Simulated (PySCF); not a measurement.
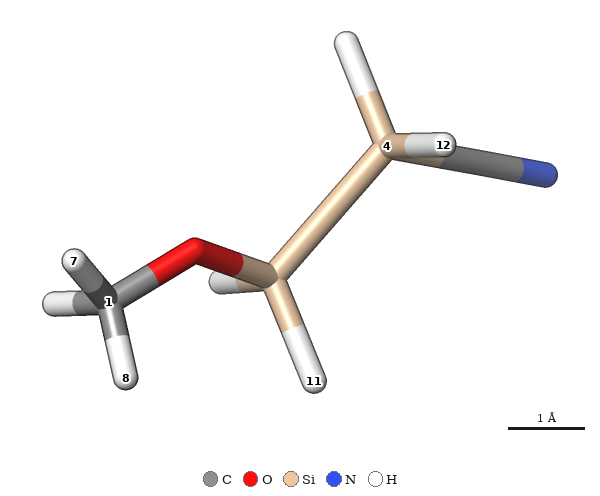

*The input geometry (stick view, seen at a tilt; atoms are numbered from 1 in the order of the input).*

Bond lengths as drawn: C–H 1.07 to 1.12 Å, C–N 1.14 Å, C–O 1.37 Å, C–Si 1.84 Å, H–Si 1.46 to 1.49 Å, O–Si 1.61 Å and Si–Si 2.34 Å.

## Geometry relaxation of C$_{2}$H$_{7}$NOSi$_{2}$

The run: geometry relaxation of C$_{2}$H$_{7}$NOSi$_{2}$, SMILES CO[SiH2][SiH2]C#N. Method and program: PBE0-D3(BJ)/def2-SVP geometry optimisation, gas phase (PySCF 2.14.0).

## Input file
```
{"job": {"xc": "PBE0", "basis": "def2-SVP", "d3": "d3bj", "grid": 1, "shake": 0.01, "kind": "geom"}, "charge": 0, "multiplicity": 1}
C     -2.591490    -0.113850     0.057250
O     -1.276150     0.278140    -0.018200
Si     0.020940    -0.674610     0.075900
Si     1.682490     0.954380    -0.153220
C      3.286120     0.057250    -0.076080
N      4.281320    -0.496090    -0.013030
H     -3.210370     0.808270    -0.054910
H     -2.818300    -0.555430     1.007420
H     -2.862610    -0.784260    -0.726900
H      0.000200    -1.711680    -0.949370
H      0.032500    -1.416180     1.365210
H      1.767790     1.963200     0.919540
H      1.693410     1.673990    -1.443920
```

The first line tells a small driver script what to run in PySCF; the rest is the geometry in Å.

Hardware: 1 CPU thread, shared host.

Run as:
```bash
OMP_NUM_THREADS=1 python <driver script> task.json out
```

## The program's output
```
step   0  E = -788.56173846  max force = 0.044378
step   1  E = -788.57028268  max force = 0.004220
step   2  E = -788.57048510  max force = 0.001477
step   3  E = -788.57054902  max force = 0.000863
step   4  E = -788.57058046  max force = 0.000841
step   5  E = -788.57059925  max force = 0.000525
step   6  E = -788.57060492  max force = 0.000526
step   7  E = -788.57060625  max force = 0.000445
optimisation converged
```

## Trajectory as extended XYZ (Å, eV, eV/Å), 8 frames, from step=0 to step=7
```
13
Properties=species:S:1:pos:R:3:forces:R:3 step=0 energy=-21457.85787
C    -2.5915   -0.1139    0.0573   -0.6778   1.8743  -0.0285
O    -1.2761    0.2781   -0.0182   -0.4364   1.2102  -0.2238
Si    0.0209   -0.6746    0.0759    1.0672  -0.3492   0.5276
Si    1.6825    0.9544   -0.1532    0.0849  -0.2066  -0.0271
C     3.2861    0.0573   -0.0761   -1.7009   1.1188  -0.1356
N     4.2813   -0.4961   -0.0130    2.2820  -1.3501   0.1455
H    -3.2104    0.8083   -0.0549    0.0406  -0.5086   0.0902
H    -2.8183   -0.5554    1.0074   -0.3329  -0.5528   1.0168
H    -2.8626   -0.7843   -0.7269   -0.3533  -0.9467  -0.9908
H     0.0002   -1.7117   -0.9494    0.1825  -0.4390  -0.6780
H     0.0325   -1.4162    1.3652    0.2106  -0.0048   0.2723
H     1.7678    1.9632    0.9195   -0.1973   0.1279   0.3091
H     1.6934    1.6740   -1.4439   -0.1692   0.0266  -0.2776
13
Properties=species:S:1:pos:R:3:forces:R:3 step=1 energy=-21458.09037
C    -2.6843   -0.0752    0.0609    0.0542  -0.2170  -0.0055
O    -1.3472    0.3433   -0.0259    0.0851  -0.0095  -0.0138
Si    0.0092   -0.6249    0.0747   -0.1820   0.0244   0.0067
Si    1.7719    0.9031   -0.1545   -0.0201   0.0539  -0.0109
C     3.4093    0.0225   -0.0771    0.0329  -0.0907   0.0326
N     4.4199   -0.5443   -0.0086   -0.0730   0.0266  -0.0163
H    -3.3398    0.7992   -0.0448    0.0024   0.0976  -0.0046
H    -2.9061   -0.5484    1.0380    0.0308   0.0132  -0.0969
H    -2.9496   -0.7915   -0.7438    0.0654   0.0594   0.1146
H     0.0369   -1.6556   -1.0104    0.0065   0.0041  -0.0093
H     0.0814   -1.3277    1.3932    0.0142  -0.0179   0.0174
H     1.7806    1.8897    0.9628   -0.0132   0.0271  -0.0282
H     1.7247    1.5941   -1.4743   -0.0031   0.0287   0.0145
13
Properties=species:S:1:pos:R:3:forces:R:3 step=2 energy=-21458.09587
C    -2.6712   -0.0822    0.0598   -0.0311  -0.0323  -0.0130
O    -1.3417    0.3515   -0.0248    0.0760   0.0379  -0.0013
Si    0.0082   -0.6176    0.0770   -0.0194  -0.0144   0.0121
Si    1.7627    0.9160   -0.1547   -0.0127   0.0259  -0.0075
C     3.3865    0.0111   -0.0740    0.0032  -0.0147   0.0209
N     4.3867   -0.5729   -0.0058   -0.0126  -0.0145  -0.0079
H    -3.3317    0.7918   -0.0445   -0.0023  -0.0151   0.0051
H    -2.8870   -0.5622    1.0319   -0.0028  -0.0007  -0.0075
H    -2.9224   -0.7991   -0.7438   -0.0005   0.0048   0.0142
H     0.0389   -1.6456   -1.0109   -0.0007  -0.0003  -0.0020
H     0.0845   -1.3227    1.3958    0.0023  -0.0059  -0.0060
H     1.7743    1.9075    0.9580   -0.0026   0.0163  -0.0155
H     1.7193    1.6088   -1.4737    0.0032   0.0129   0.0083
13
Properties=species:S:1:pos:R:3:forces:R:3 step=3 energy=-21458.09761
C    -2.6652   -0.0924    0.0582   -0.0230   0.0065   0.0027
O    -1.3414    0.3613   -0.0238   -0.0196   0.0428   0.0025
Si    0.0091   -0.6037    0.0772    0.0444  -0.0224   0.0038
Si    1.7611    0.9321   -0.1551   -0.0073   0.0010  -0.0023
C     3.3695    0.0001   -0.0673   -0.0009   0.0257   0.0115
N     4.3564   -0.6057    0.0023    0.0049  -0.0256  -0.0024
H    -3.3396    0.7715   -0.0412    0.0034  -0.0147   0.0001
H    -2.8737   -0.5811    1.0268   -0.0053  -0.0043   0.0208
H    -2.9049   -0.8098   -0.7467   -0.0088  -0.0128  -0.0261
H     0.0423   -1.6300   -1.0124    0.0007   0.0008  -0.0013
H     0.0879   -1.3122    1.3942    0.0022  -0.0009  -0.0058
H     1.7785    1.9294    0.9522    0.0027   0.0048  -0.0042
H     1.7270    1.6250   -1.4742    0.0066  -0.0007   0.0006
13
Properties=species:S:1:pos:R:3:forces:R:3 step=4 energy=-21458.09847
C    -2.6646   -0.1056    0.0568   -0.0068   0.0151   0.0046
O    -1.3471    0.3697   -0.0225   -0.0432   0.0151   0.0067
Si    0.0099   -0.5873    0.0757    0.0415  -0.0100  -0.0017
Si    1.7629    0.9479   -0.1554   -0.0037  -0.0101   0.0010
C     3.3577   -0.0071   -0.0580    0.0043   0.0323   0.0053
N     4.3312   -0.6338    0.0151    0.0025  -0.0181   0.0005
H    -3.3522    0.7482   -0.0370   -0.0003  -0.0084  -0.0021
H    -2.8654   -0.6033    1.0226   -0.0020  -0.0028   0.0137
H    -2.8932   -0.8215   -0.7528   -0.0067  -0.0098  -0.0217
H     0.0473   -1.6118   -1.0155    0.0013   0.0039  -0.0031
H     0.0926   -1.2994    1.3903    0.0039   0.0022  -0.0018
H     1.7864    1.9502    0.9470    0.0024  -0.0016   0.0027
H     1.7414    1.6383   -1.4760    0.0068  -0.0078  -0.0041
13
Properties=species:S:1:pos:R:3:forces:R:3 step=5 energy=-21458.09898
C    -2.6670   -0.1214    0.0546    0.0092   0.0113   0.0013
O    -1.3564    0.3757   -0.0208   -0.0270  -0.0171   0.0075
Si    0.0106   -0.5697    0.0728    0.0084   0.0070  -0.0034
Si    1.7659    0.9637   -0.1554   -0.0007  -0.0084   0.0023
C     3.3492   -0.0093   -0.0450    0.0066   0.0198   0.0015
N     4.3097   -0.6552    0.0337   -0.0017  -0.0043   0.0020
H    -3.3681    0.7218   -0.0323   -0.0005  -0.0011  -0.0023
H    -2.8598   -0.6296    1.0170   -0.0006  -0.0013   0.0008
H    -2.8845   -0.8341   -0.7615   -0.0017  -0.0026  -0.0059
H     0.0544   -1.5912   -1.0212    0.0001   0.0056  -0.0045
H     0.0995   -1.2855    1.3848    0.0045   0.0029   0.0009
H     1.7939    1.9706    0.9425   -0.0011  -0.0031   0.0047
H     1.7595    1.6487   -1.4790    0.0045  -0.0088  -0.0048
13
Properties=species:S:1:pos:R:3:forces:R:3 step=6 energy=-21458.09913
C    -2.6695   -0.1321    0.0524    0.0111   0.0069  -0.0030
O    -1.3626    0.3754   -0.0197   -0.0020  -0.0270   0.0064
Si    0.0114   -0.5614    0.0702   -0.0130   0.0120  -0.0020
Si    1.7669    0.9724   -0.1550    0.0009  -0.0018   0.0019
C     3.3470   -0.0046   -0.0343    0.0038   0.0046   0.0010
N     4.3022   -0.6578    0.0498   -0.0024   0.0044   0.0022
H    -3.3768    0.7063   -0.0300   -0.0016   0.0016  -0.0013
H    -2.8590   -0.6473    1.0119    0.0007  -0.0009  -0.0050
H    -2.8817   -0.8414   -0.7686    0.0019   0.0007   0.0033
H     0.0600   -1.5797   -1.0266   -0.0012   0.0042  -0.0038
H     0.1056   -1.2792    1.3806    0.0038   0.0005   0.0008
H     1.7935    1.9817    0.9408   -0.0040  -0.0005   0.0021
H     1.7698    1.6521   -1.4812    0.0020  -0.0049  -0.0026
13
Properties=species:S:1:pos:R:3:forces:R:3 step=7 energy=-21458.09917
C    -2.6717   -0.1445    0.0486    0.0064   0.0005  -0.0058
O    -1.3678    0.3709   -0.0186    0.0202  -0.0211   0.0038
Si    0.0131   -0.5565    0.0666   -0.0229   0.0101   0.0002
Si    1.7658    0.9812   -0.1537    0.0021   0.0051   0.0012
C     3.3464    0.0070   -0.0195   -0.0017  -0.0102   0.0014
N     4.2994   -0.6484    0.0727   -0.0009   0.0110   0.0021
H    -3.3836    0.6905   -0.0285   -0.0009   0.0018  -0.0002
H    -2.8593   -0.6676    1.0042    0.0008  -0.0008  -0.0069
H    -2.8793   -0.8487   -0.7781    0.0036   0.0020   0.0079
H     0.0673   -1.5699   -1.0344   -0.0024   0.0009  -0.0017
H     0.1138   -1.2770    1.3750    0.0022  -0.0034  -0.0008
H     1.7851    1.9934    0.9395   -0.0062   0.0035  -0.0019
H     1.7778    1.6542   -1.4834   -0.0004   0.0008   0.0006
```

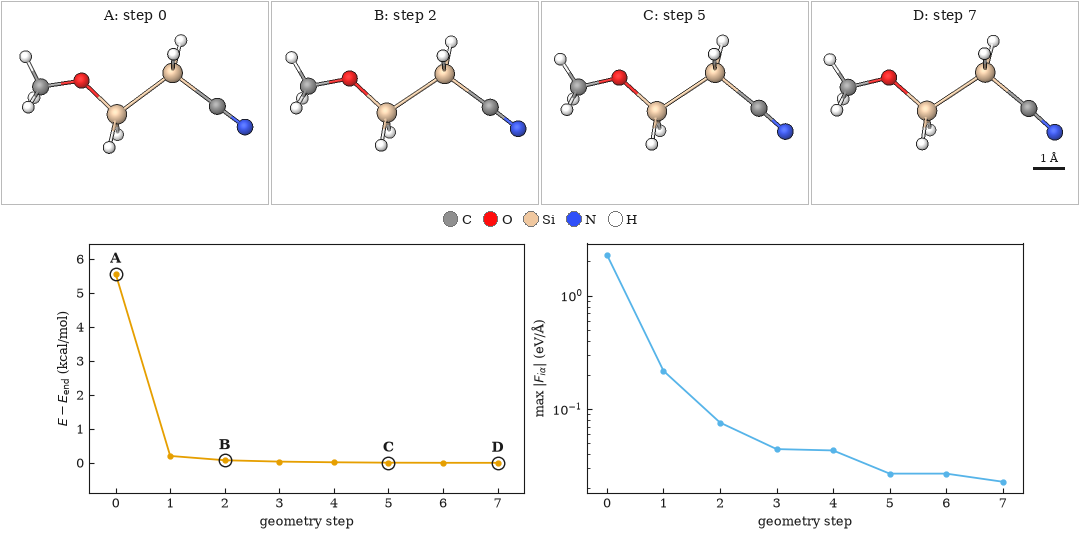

*Frames of the relaxation (ball-and-stick view, seen at a tilt) above the curves, on which the letters mark them (steps are counted from 0).*

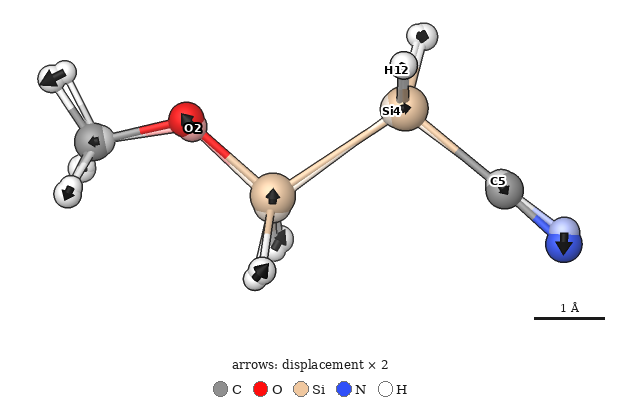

*Start (faint) and end (solid) with the displacements as black arrows, magnified 2 times (ball-and-stick view, seen at a tilt). The two geometries are laid on each other by the best rigid fit.*

After 7 geometry steps the energy has fallen by 5.56 kcal/mol. The largest force component goes from 2.3 to 0.023 eV/Å. The largest move after the best rigid fit is that of H7, 0.21 Å. By element the largest moves are H 0.21 Å, N 0.17 Å, O 0.13 Å, Si 0.12 Å, C 0.09 Å. Among the contacts that change: O2–Si3 1.612 → 1.666 Å, Si3–H10 1.458 → 1.497 Å, C1–H8 1.072 → 1.105 Å, C1–O2 1.375 → 1.404 Å. Among the angles that change: O2–Si3–Si4 98.9° → 104.5°, Si4–Si3–H10 115.9° → 110.4°, Si4–Si3–H11 115.3° → 110.4°. (Atoms are counted from 1 in the order of the input.)

## Results in brief

```json
{"quantity": "outcome", "value": "converged"}
{"quantity": "total energy", "value": "−788.570606 hartree"}
{"quantity": "dipole moment", "value": "4.24 D"}
{"quantity": "point group", "value": "C1"}
{"quantity": "wall time", "value": "54 s"}
{"quantity": "peak memory", "value": "0.52 GiB"}
```

Hardware: one thread of Arm Neoverse V1. The machine was shared with other jobs.
